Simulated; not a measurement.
**Run report: C$_{2}$H$_{9}$ClSi$_{3}$, geometry relaxation (part 3 of 3)**

The same run, continued: C$_{2}$H$_{9}$ClSi$_{3}$; RKS B3LYP-D4/STO-3G. The run did not end well. It belongs to a series of runs on one base structure; here: start relaxed.

Geometry of the input (Å):
```
Si -1.0548  -1.8609  0.2328
Si 0.1704  -0.1725  -0.8792
C  1.8612  -0.2436  -0.1935
Cl 2.8472  -1.5486  -1.0018
C  -0.5874  1.4248  -0.9499
Si -0.7503  1.8767  0.7742
H  -0.6535  -3.1548  -0.2554
H  -2.5025  -1.6016  -0.1103
H  -0.8786  -1.7117  1.7303
H  2.4496  0.6803  -0.3456
H  1.9036  -0.4449  0.9164
H  -1.5270  1.4430  -1.4455
H  -0.0564  2.1889  -1.5173
H  0.5001  2.0206  1.5339
H  -1.7435  1.0534  1.5401
```

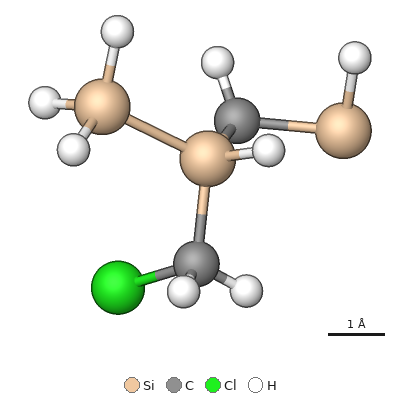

Figure 1. The geometry at step 40 of the log (ball-and-stick view, seen at a tilt).

### Trajectory as extended XYZ, continued
```
15
Properties=species:S:1:pos:R:3:forces:R:3 step=37 energy=-37940.52263
Si   -0.9181   -1.9632    0.3702   -0.0004   0.0486   0.0223
Si    0.0536    0.0764    0.4089    0.0094  -0.0159   0.0201
C     1.9287   -0.0730    0.1642    0.0353  -0.0325  -0.0615
Cl    2.3247   -0.8616   -1.4746   -0.0105   0.0336   0.0599
C    -0.6116    1.2807   -0.8880   -0.0311   0.0386  -0.0665
Si   -0.6487    2.9960   -0.0625   -0.0574  -0.0913  -0.0129
H    -0.9441   -2.4987   -0.9689   -0.0051  -0.0156  -0.0205
H    -2.2772   -1.8665    0.8503   -0.0005  -0.0136  -0.0065
H    -0.2021   -2.8829    1.2236    0.0030  -0.0026   0.0011
H     2.4389    0.9057    0.1541   -0.0124  -0.0116   0.0061
H     2.4163   -0.7054    0.9260   -0.0084   0.0136  -0.0066
H    -1.5980    0.9299   -1.2243    0.0723   0.0357   0.0271
H     0.0681    1.2300   -1.7518   -0.0685   0.0113   0.0815
H    -0.0764    0.6677    1.7301   -0.0014  -0.0069  -0.0024
H    -1.9759    2.7139    0.5719    0.0756   0.0087  -0.0413
15
Properties=species:S:1:pos:R:3:forces:R:3 step=40 energy=-37940.52525
Si   -0.8971   -2.0064    0.3453   -0.0267  -0.0624  -0.0568
Si    0.0189    0.0576    0.4208    0.0107  -0.0004   0.0190
C     1.9014   -0.0417    0.1991   -0.0194   0.0325   0.0391
Cl    2.3470   -0.8123   -1.4298    0.0049  -0.0082  -0.0278
C    -0.6541    1.2535   -0.8805   -0.0035   0.0846  -0.0884
Si   -0.4946    3.0200   -0.1721   -0.1033  -0.2065  -0.0463
H    -0.9544   -2.4917   -1.0161   -0.0011   0.0096   0.0766
H    -2.2449   -1.9691    0.8697    0.0490  -0.0046  -0.0191
H    -0.1307   -2.9443    1.1382   -0.0286   0.0634  -0.0346
H     2.3803    0.9525    0.2014    0.0047  -0.0081  -0.0053
H     2.3944   -0.6583    0.9697   -0.0008  -0.0055  -0.0015
H    -1.6911    0.9672   -1.1192    0.1510   0.0528   0.0321
H    -0.0502    1.1028   -1.7908   -0.1085   0.0168   0.1471
H    -0.1453    0.6278    1.7464    0.0008   0.0069  -0.0102
H    -1.8016    2.8915    0.5470    0.0709   0.0292  -0.0239
```

### Outcome

```tsv
quantity	value
outcome	not converged
hardware	1 thread of Intel Xeon (Granite Rapids), 96 GiB of memory available, shared host
wall time	1.7 min
peak memory	0.15 GiB
```

### What went wrong

The run did not converge: “geometry relaxation did not converge after 40 steps: max|allowed force component| = 2.07e-1 eV/Å (threshold 2.0e-2). Raise `relax.max_steps` over both its present limit and 40, loosen `relax.f_tol`, or start from a geometry closer to equilibrium …” Its last values aren't those of a finished run.
